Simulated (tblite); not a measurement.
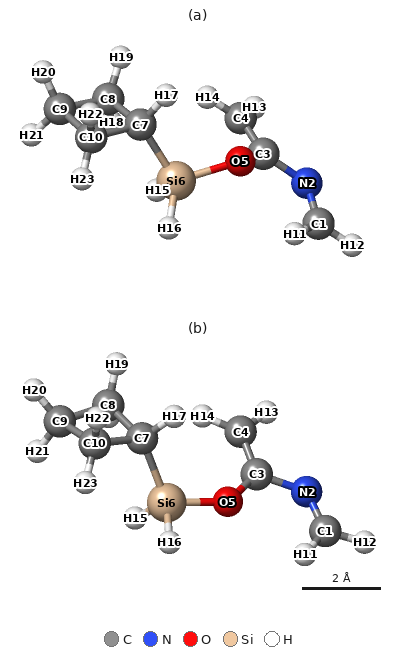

The structure of C₇H₁₃NOSi before (top) and after (bottom) a relaxation, at one scale.

The picture is a ball-and-stick view, seen from a free direction.

Theory: tblite 0.8.0, GFN2-xTB geometry optimisation, gas phase. 

Summarise the run.

The largest move after the best rigid fit is that of O5, 0.87 Å. By element the largest moves are O 0.87 Å, H 0.68 Å, Si 0.36 Å, C 0.26 Å, N 0.18 Å. Some distances before and after: O5–Si6 1.736 → 1.628 Å, Si6–C7 1.852 → 1.901 Å, C3–O5 1.399 → 1.354 Å, C1–N2 1.303 → 1.262 Å. Bond angles that change, for instance: O5–Si6–H16 115.0° → 98.5°, C3–O5–Si6 122.0° → 135.1°, C4–C3–O5 115.6° → 124.6°. Among other motions, torsion angles change about O5–Si6 by about 55°, C3–O5 by about 50°. Over 142 geometry steps the energy falls by 0.933 eV.

Time and hardware: the GFN2-xTB geometry optimisation behind this (23 atoms in its input) took 2.4 s on one thread of Arm Neoverse N1, with a peak memory of 0.18 GiB. The host was shared with other jobs, which can slow a run.
